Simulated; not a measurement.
Single-point calculation of HfN

System: HfN (P6₃/mmc, 12 atoms in the cell).
Method: DFT, PBE, plane waves, PAW, no spin polarisation.

The structure was built on a prototype by a generator; it need not be a known phase.

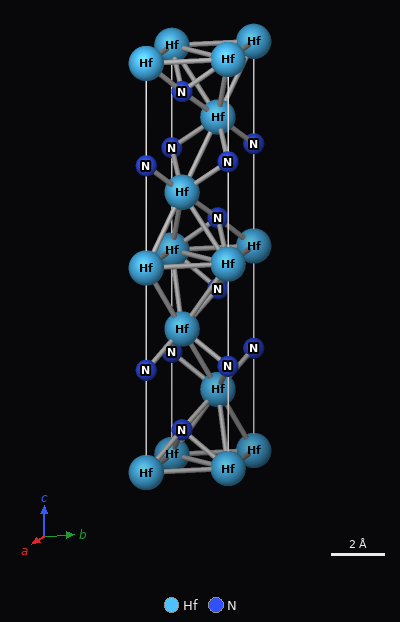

**Figure 1.** The input geometry (ball-and-stick view of the cell of the calculation, seen slightly off an axis). Near neighbours in the crystal (not all of them lie inside the picture): Hf has 12 Hf at 3.19 to 3.25 Å and 6 N at 2.25 to 2.31 Å; N has 6 Hf at 2.25 to 2.31 Å.

## Results in brief

```csv
quantity,value
outcome,converged
space group (tolerance 0.01 Å),P6₃/mmc (194)
electrons treated,186
free energy,−96652.1139 eV
Fermi energy,23.284 eV
gap on the k-point mesh,none (metallic)
pressure,0.00 GPa
largest force (length of the vector),under 0.001 eV/Å
hardware,"1 thread of Arm Neoverse V1, 24 GiB of memory available, shared host"
wall time,45 s
peak memory,0.7 GiB
```

## Notes

Settings chosen away from the usual ones: scf.lower_state_search set to standard. Spin–orbit coupling is left out, which matters for Hf.

## Input file
```yaml
crystal:
  lattice:
    - [3.1919273818, 0.0, 0.0]
    - [-1.5959636909, 2.7642901997, 0.0]
    - [0.0, 0.0, 16.0202318068]
  atoms:
    - { symbol: Hf, position: [0.0, 0.0, 0.0] }
    - { symbol: "N", position: [0.6666666667, 0.3333333333, 0.0866478331] }
    - { symbol: Hf, position: [0.3333333333, 0.6666666667, 0.1670133526] }
    - { symbol: "N", position: [0.0, 0.0, 0.25] }
    - { symbol: Hf, position: [0.6666666667, 0.3333333333, 0.3329866474] }
    - { symbol: "N", position: [0.3333333333, 0.6666666667, 0.4133521669] }
    - { symbol: Hf, position: [0.0, 0.0, 0.5] }
    - { symbol: "N", position: [0.3333333333, 0.6666666667, 0.5866478331] }
    - { symbol: Hf, position: [0.6666666667, 0.3333333333, 0.6670133526] }
    - { symbol: "N", position: [0.0, 0.0, 0.75] }
    - { symbol: Hf, position: [0.3333333333, 0.6666666667, 0.8329866474] }
    - { symbol: "N", position: [0.6666666667, 0.3333333333, 0.9133521669] }
basis:
  ecutwfc: 420
kpoints:
  mp_grid: { grid: [12, 12, 3] }
hamiltonian:
  xc: pbe
scf:
  occupations: { method: gaussian, width: 0.1 }
  lower_state_search: standard
output:
  forces: true
  eigenvalues: true
  stress: true
```

Run as:
```bash
dft run input.yaml --threads 1 --pin off --max-ram 2560MiB --backend cpu --events-out ev --progress --plain --runs-dir out
```

## What the program printed
```
Engine: dft, aarch64-unknown-linux-gnu
Pseudopotentials: kind: paw
Pseudopotential: Hf, paw, valence charge 26, recommended cutoff 420 eV (normal), Hf.paw
Pseudopotential: N, paw, valence charge 5, recommended cutoff 420 eV (normal), N.paw
Functional definition: PBE
  parameter kappa = 0.804
  parameter beta = 0.06672455060314922
  exchange = pbe_x(kappa = kappa, mu = beta*pi^2/3)
  correlation = pbe_c(beta = beta)
Crystal: 12 atoms, lattice volume = 141.353 Å³
Basis set: ecut = 420 eV, 2777 PW (Γ), exchange–correlation on 48×48×216 points (8 copies of the dense FFT grid, shifted against one another)
Bands: 112, of which v1, the nominal top of the filled ones, is band 93 counted from 1 (92 counted from 0)
Symmetry: 24 space group operations
Space group: P63/mmc (ITA 194), of the structure as read, at distance tolerance 5.2e-5 Å
k-points: 38 of 432
Non-local potential: Hf, projectors of the file, l = 0: 3, l = 1: 2, l = 2: 2, l = 3: 3
Non-local potential: N, projectors of the file, l = 0: 2, l = 1: 2, l = 2: 1
PAW form: soft (Blöchl's): semilocal exchange-correlation on the pseudo side does not see the compensation charge
PAW one-centre angular grid: Hf, 590 points (default); XC on 64 Gauss nodes
PAW one-centre angular grid: N, 110 points (default); XC on 64 Gauss nodes
Initial density: superposition of atomic densities (neutral atoms: chi_scale 0, normalization atom), corrected by the library's trained network
Initial wavefunctions: pseudopotential atomic-orbital guess
Functional: x = pbe(κ = 0.804, μ = 0.2195149727645171), c = pbe(β = 0.06672455060314922)
SCF iter   1: F=—  HF=-96652.134539 eV  |F-HF|=—  |Δ(HF+E_count)|=         —  Δρ=7.01e-3  dr2=1.17e-1  ethr=1.77e-3  ⟨swp⟩=4.6  Hψ=12695  notcnv=0  defer=47
preconditioner: auto → Kerker (q_TF=auto, 2.856 Å⁻¹)  [metal: Δε(μ)=0.053 eV  Ē_g=18.045 eV  σ=0.100 eV  W_gap=0.28  n_scr=68 (ndim 8)  ℏωp=41.2 eV  f_vac=0.000  D(μ)=5.64/eV (n_scr^D=54)]
SCF iter   2: F=—  HF=-96652.117197 eV  |F-HF|=—  |Δ(HF+E_count)|=   1.73e-2  Δρ=2.67e-3  dr2=2.38e-2  ethr=6.31e-5  ⟨swp⟩=2.0  Hψ=5651  notcnv=0  defer=123
SCF iter   3: F=—  HF=-96652.114354 eV  |F-HF|=—  |Δ(HF+E_count)|=   2.84e-3  Δρ=1.08e-3  dr2=4.24e-3  ethr=1.28e-5  ⟨swp⟩=2.4  Hψ=4969  notcnv=0  defer=123
SCF iter   4: F=—  HF=-96652.114023 eV  |F-HF|=—  |Δ(HF+E_count)|=   3.31e-4  Δρ=4.11e-4  dr2=2.17e-4  ethr=2.28e-6  ⟨swp⟩=2.0  Hψ=6614  notcnv=0  defer=123
SCF iter   5: F=—  HF=-96652.113872 eV  |F-HF|=—  |Δ(HF+E_count)|=   1.52e-4  Δρ=2.05e-4  dr2=6.06e-5  ethr=1.17e-7  ⟨swp⟩=2.5  Hψ=7029  notcnv=0  defer=123
SCF iter   6: F=—  HF=-96652.113928 eV  |F-HF|=—  |Δ(HF+E_count)|=   5.60e-5  Δρ=5.90e-5  dr2=5.50e-6  ethr=3.26e-8  ⟨swp⟩=2.1  Hψ=7188  notcnv=0  defer=123
SCF iter   7: F=—  HF=-96652.113926 eV  |F-HF|=—  |Δ(HF+E_count)|=   1.77e-6  Δρ=2.71e-5  dr2=1.60e-6  ethr=2.96e-9  ⟨swp⟩=2.9  Hψ=8009  notcnv=0  defer=123
SCF iter   8: F=—  HF=-96652.113925 eV  |F-HF|=—  |Δ(HF+E_count)|=   5.04e-7  Δρ=1.64e-5  dr2=7.09e-7  ethr=8.62e-10  ⟨swp⟩=2.6  Hψ=7510  notcnv=0  defer=123
SCF iter   9: F=—  HF=-96652.113925 eV  |F-HF|=—  |Δ(HF+E_count)|=   2.32e-7  Δρ=8.34e-6  dr2=1.07e-7  ethr=3.81e-10  ⟨swp⟩=2.0  Hψ=7156  notcnv=0  defer=123
SCF iter  10: F=-96652.113925 eV  HF=-96652.113925 eV  |F-HF|=2.48e-8  |Δ(HF+E_count)|=   2.45e-8  Δρ=2.56e-6  dr2=2.45e-8  ethr=5.38e-11  ⟨swp⟩=11.2  Hψ=21000  notcnv=0
SCF 1 converged in 10 iterations: F = -96652.113925 eV  dr2 = 2.45e-8
  greatest PAW one-centre occupation: 0.998 electrons in one spin orbital (limit 2), on the Hf atom at site 10 (counted from 0), in its partial waves of l = 0
```

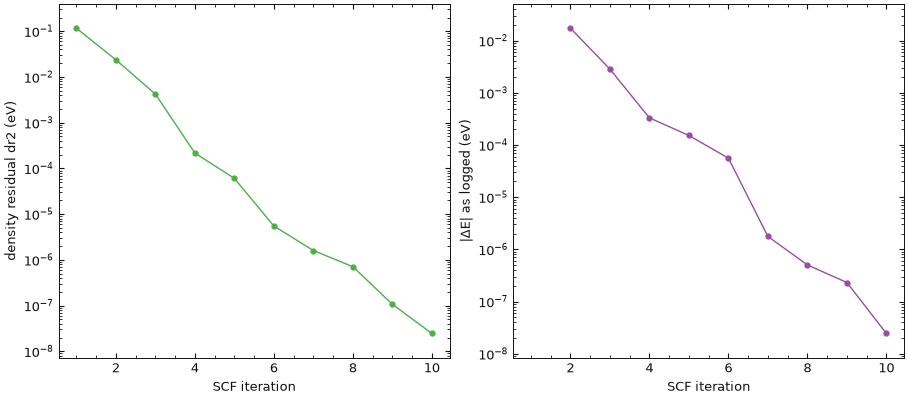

**Figure 2.** Convergence of the self-consistent field: density residual dr2 and size of the energy change against the SCF iteration. The residual falls at every step.

```
SCF converged after 10 iterations
Free energy (F): -96652.113925 eV
Harris-Foulkes:  -96652.113925 eV  (|F-HF|=2.48e-8)
Internal energy: -96652.084665 eV  (E = F + TS)
E sigma→0 (E₀):  -96652.099295 eV
Entropy (-TS):   -0.029260 eV (-2.438 meV/atom)
Fermi energy:    23.284083 eV
--- Per-component energies (eV) ---
  E_band       = 986.928085
  E_kinetic    = 3333.376084
  E_local      = -28693.328932  (includes V_loc(G=0)·N_el)
  E_nonlocal   = -7191.582769
  E_hartree    = 13587.310197
  E_xc         = -2167.920144
  E_vxc        = -2066.447652  (∫ρ·V_xc dr)
  E_paw        = -42326.660026  (= ΣΔE_a)
  E_vpaw       = 8430.289408  (= ΣTr[D̂ρ^β])
  E_aug_tail   = 0.000572  (compensation charges beyond the density's cutoff)
  E_ewald      = -33193.279647
  E_smearing   = -0.029260  (= −TS)
  E_closure    = 0.000000  (closes the sum)
  Σ components = -96652.113925   (vs F -96652.113925, Δ=0.00e0)
--- Forces (eV/Å), atoms counted from 1 ---
  atom   1  Hf    -0.00000000    -0.00000000     0.00000000
  atom   2  N      0.00000000    -0.00000000    -0.00026137
  atom   3  Hf     0.00000000     0.00000000     0.00032199
  atom   4  N     -0.00000000     0.00000000     0.00000000
  atom   5  Hf    -0.00000000    -0.00000000    -0.00032199
  atom   6  N      0.00000000     0.00000000     0.00026137
  atom   7  Hf    -0.00000000     0.00000000    -0.00000000
  atom   8  N      0.00000000     0.00000000    -0.00026137
  atom   9  Hf    -0.00000000    -0.00000000     0.00032199
  atom  10  N     -0.00000000     0.00000000    -0.00000000
  atom  11  Hf    -0.00000000     0.00000000    -0.00032199
  atom  12  N     -0.00000000    -0.00000000     0.00026137
  max |Σ_I F_I| component: 1.84e-17 eV/Å
--- Stress (GPa, compression-positive) ---
       -0.000347       0.000000      -0.000000
       -0.000000      -0.000347      -0.000000
       -0.000000      -0.000000       0.001998
  P = ⅓ Tr σ = 0.0004 GPa (0.004 kbar)
--- Band table (eV; the first three rows and the last of 38) ---
  k-point 0: bands = ["-39.5595", "-39.5586", "-39.5336", "-39.5327", "-39.2288", "-39.2287", "-8.7854", "-8.6606", "-8.4915", "-8.2258", "-8.0332", "-8.0332", "-8.0317", "-8.0317", "-8.0294", "-7.9972", "-7.9972", "-7.9956", "-7.9956", "-7.8862", "-7.6429", "-7.6429", "-7.6427", "-7.6427", "5.9145", "6.3710", "6.5947", "7.6685", "7.7556", "8.4094", "10.5005", "10.5141", "10.5141", "10.5150", "10.5150", "10.5202", "10.5348", "10.5367", "10.5465", "10.5513", "10.5513", "10.5515", "10.5515", "10.5531", "10.5784", "10.5784", "10.5802", "10.5802", "10.6011", "10.6011", "10.6012", "10.6012", "10.6046", "10.6155", "10.6156", "10.6168", "10.6168", "10.6571", "10.8326", "10.8326", "10.8335", "10.8335", "10.8437", "10.8445", "10.8573", "10.8672", "10.8672", "10.8672", "10.8672", "10.8858", "10.9293", "10.9293", "14.5291", "15.7415", "15.8114", "17.4796", "17.4796", "17.6165", "17.6165", "18.3680", "18.3879", "18.3879", "18.4873", "18.8201", "18.8201", "19.6307", "19.6307", "20.0565", "20.0565", "20.5774", "22.7318", "23.2950", "23.2950", "23.3168", "23.7444", "23.7444", "23.8598", "24.1569", "24.6645", "24.6645", "24.7531", "25.0039", "25.1688", "25.1688", "25.3766", "25.3766", "25.4355", "25.4756", "25.4756", "26.4764", "26.6141", "26.7676"]
  k-point 1: bands = ["-39.5593", "-39.5589", "-39.5334", "-39.5329", "-39.2288", "-39.2287", "-8.7644", "-8.7080", "-8.4197", "-8.2989", "-8.0328", "-8.0328", "-8.0321", "-8.0321", "-7.9968", "-7.9968", "-7.9960", "-7.9960", "-7.9767", "-7.9112", "-7.6428", "-7.6428", "-7.6427", "-7.6427", "5.9793", "6.1642", "6.8805", "7.2933", "8.0752", "8.3214", "10.5039", "10.5131", "10.5143", "10.5143", "10.5148", "10.5148", "10.5348", "10.5352", "10.5503", "10.5514", "10.5514", "10.5514", "10.5514", "10.5526", "10.5788", "10.5788", "10.5798", "10.5798", "10.6011", "10.6011", "10.6012", "10.6012", "10.6155", "10.6155", "10.6168", "10.6168", "10.6188", "10.6450", "10.8328", "10.8328", "10.8332", "10.8332", "10.8438", "10.8442", "10.8632", "10.8672", "10.8672", "10.8672", "10.8672", "10.8773", "10.9293", "10.9293", "14.6868", "15.1254", "16.5753", "17.4720", "17.5079", "17.5079", "17.5748", "17.5748", "18.4856", "18.4856", "18.6938", "18.6938", "19.3782", "19.7583", "19.7583", "19.9644", "19.9644", "20.1984", "22.9067", "23.1779", "23.4153", "23.4153", "23.6505", "23.6505", "23.9976", "24.1672", "24.5955", "24.5955", "24.6997", "24.7897", "24.7897", "24.8753", "25.6382", "25.8378", "25.8378", "25.8776", "25.8776", "26.0273", "26.5130", "26.5130"]
  k-point 2: bands = ["-39.5563", "-39.5555", "-39.5313", "-39.5304", "-39.2262", "-39.2261", "-8.7632", "-8.6469", "-8.4832", "-8.2336", "-8.0992", "-8.0766", "-8.0686", "-8.0477", "-8.0457", "-8.0455", "-8.0050", "-8.0027", "-7.9778", "-7.8883", "-7.6889", "-7.6863", "-7.6525", "-7.6522", "6.0452", "6.4724", "6.6802", "7.6556", "7.7689", "8.3423", "10.5063", "10.5165", "10.5169", "10.5174", "10.5183", "10.5222", "10.5375", "10.5383", "10.5500", "10.5515", "10.5535", "10.5537", "10.5552", "10.5579", "10.5758", "10.5773", "10.5774", "10.5790", "10.5969", "10.5984", "10.6006", "10.6007", "10.6088", "10.6112", "10.6112", "10.6118", "10.6119", "10.6502", "10.8332", "10.8338", "10.8351", "10.8358", "10.8476", "10.8487", "10.8574", "10.8653", "10.8664", "10.8666", "10.8668", "10.8846", "10.9247", "10.9247", "14.7142", "15.8164", "15.8303", "17.5229", "17.5414", "17.5453", "17.6593", "17.7548", "18.4396", "18.4945", "18.6879", "18.7560", "18.7735", "19.1406", "19.5734", "19.6954", "19.8432", "20.4087", "22.5463", "22.9182", "23.4791", "23.5091", "23.5220", "24.0103", "24.0333", "24.0706", "24.6493", "24.6775", "24.8803", "25.0689", "25.1335", "25.4809", "25.5009", "25.7856", "25.9525", "26.0320", "26.0905", "26.1236", "26.3630", "26.4958"]
  k-point 37: bands = ["-39.4996", "-39.4996", "-39.4996", "-39.4996", "-39.1850", "-39.1850", "-8.6112", "-8.5945", "-8.5759", "-8.5759", "-8.5551", "-8.5551", "-8.4530", "-8.4298", "-8.3016", "-8.3016", "-8.2278", "-8.2278", "-8.1150", "-8.1150", "-7.9823", "-7.9823", "-7.9539", "-7.9473", "7.6026", "7.6032", "7.7842", "7.7842", "7.9316", "7.9316", "10.5332", "10.5332", "10.5332", "10.5332", "10.5529", "10.5544", "10.5644", "10.5644", "10.5645", "10.5645", "10.5715", "10.5728", "10.5744", "10.5748", "10.5791", "10.5791", "10.5794", "10.5794", "10.5897", "10.5897", "10.5898", "10.5898", "10.6156", "10.6156", "10.6219", "10.6219", "10.6513", "10.6513", "10.8390", "10.8390", "10.8541", "10.8543", "10.8603", "10.8603", "10.8659", "10.8659", "10.8660", "10.8662", "10.9037", "10.9037", "10.9202", "10.9202", "16.0832", "16.0832", "16.3906", "16.4161", "16.4792", "16.4792", "17.4966", "17.4966", "17.5472", "17.5472", "17.7067", "17.7273", "17.7464", "17.7683", "18.3009", "18.3009", "18.6849", "18.6849", "23.2127", "23.2127", "24.2169", "24.4404", "24.5275", "24.5275", "25.0831", "25.0831", "25.5385", "26.0464", "26.3577", "26.3577", "27.2055", "27.2055", "27.3561", "27.7454", "28.1882", "28.1882", "28.8148", "28.8166", "28.8166", "29.0301"]
```

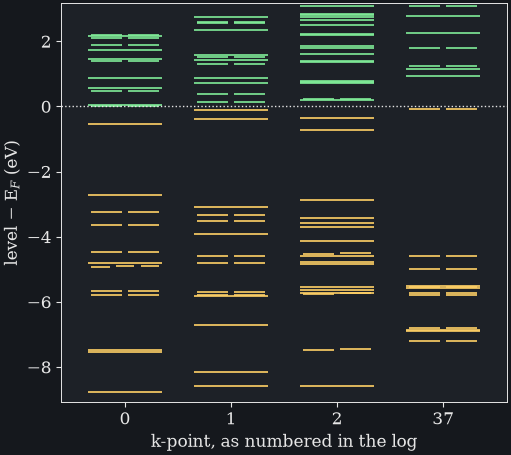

**Figure 3.** Kohn–Sham levels near the Fermi level (dotted) at the few k-points that the log prints; levels within 0.02 eV of each other stand side by side. The system is metallic on the full mesh.
